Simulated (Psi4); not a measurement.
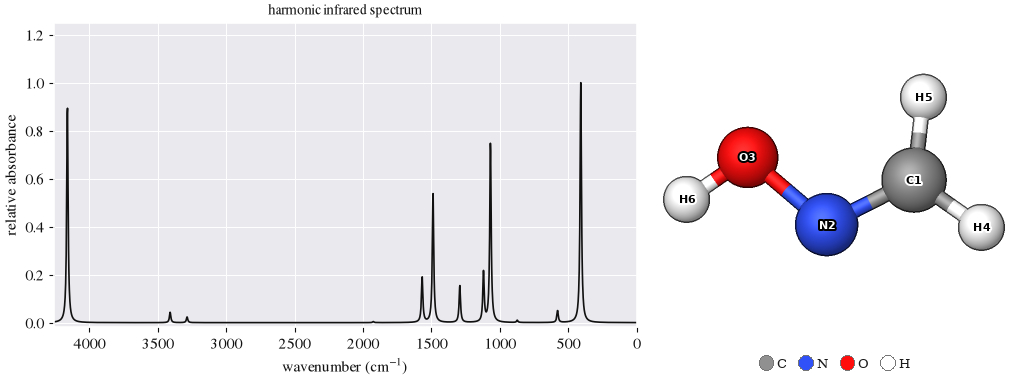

Infrared spectrum of CH₃NO (formaldoxime), SMILES C=NO. Unscaled harmonic wavenumbers and double-harmonic intensities, HF/cc-pVDZ, Psi4 1.11, at a geometry relaxed at this level, isolated molecule. Lorentzian lines of 12 cm⁻¹ full width. Close modes add up in the curve.

> Which lines are the most intense?

409.0 cm⁻¹ (157.3 km/mol), 4160.6 cm⁻¹ (142.7 km/mol) and 1069.0 cm⁻¹ (118.0 km/mol).

> List the modes.

| cm⁻¹ | km/mol |
| --- | --- |
| 409.0 | 157.3 |
| 578.4 | 7.9 |
| 873.2 | 1.5 |
| 1069.0 | 118.0 |
| 1119.8 | 32.5 |
| 1292.9 | 24.3 |
| 1488.7 | 85.2 |
| 1568.2 | 29.9 |
| 1924.8 | 0.7 |
| 3286.1 | 3.7 |
| 3409.9 | 6.8 |
| 4160.6 | 142.7 |

Note: double-zeta basis; Hartree-Fock puts harmonic wavenumbers well above measured bands, often by about a tenth and by far more where static correlation matters.

The Psi4 run behind this (6 atoms in its input) took 7.5 s (wall time) on one thread of Intel Xeon Platinum 8581C (Emerald Rapids). Command: `psi4 -i ch3no.in -o ch3no.out -n 1`. The host was shared with other jobs, which can slow a run.
